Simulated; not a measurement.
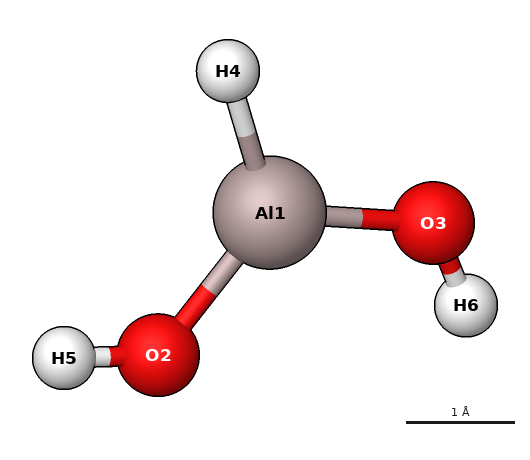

Atoms carry their numbers in the input. The computed structure is the end point of a PBE0-D4/def2-TZVP optimisation.

List the bonds and their lengths.

```tsv
bond	length (Å)
Al1–O2	1.694
Al1–O3	1.688
Al1–H4	1.571
O2–H5	0.955
O3–H6	0.956
```

Timing: the PBE0-D4/def2-TZVP relaxation behind this (6 atoms in its input) took 6 s (wall time) on 4 threads (processor not recorded). The program was a development build.
